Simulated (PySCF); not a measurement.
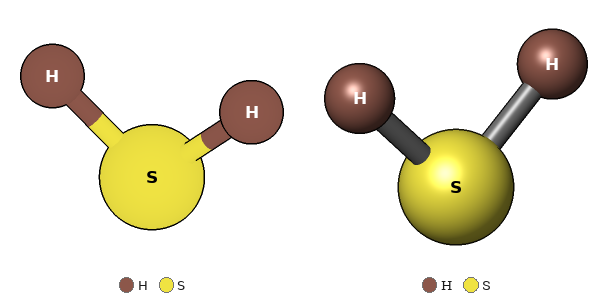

(Drawn from a calculation with PySCF.)

Two views of one molecule.

What is the molecular formula?

Answer. H₂S, 3 atoms: 2 hydrogen and 1 sulfur.

What is the point group of this geometry?

Answer. C2v.

Count the bonded pairs by element.

Answer. 2 S–H. Sticks follow a distance rule.

The PBE0-D4/def2-TZVP relaxation behind this (3 atoms in its input) needed 1.2 s of wall time on 4 threads of Arm Neoverse V2. The host was shared with other jobs.
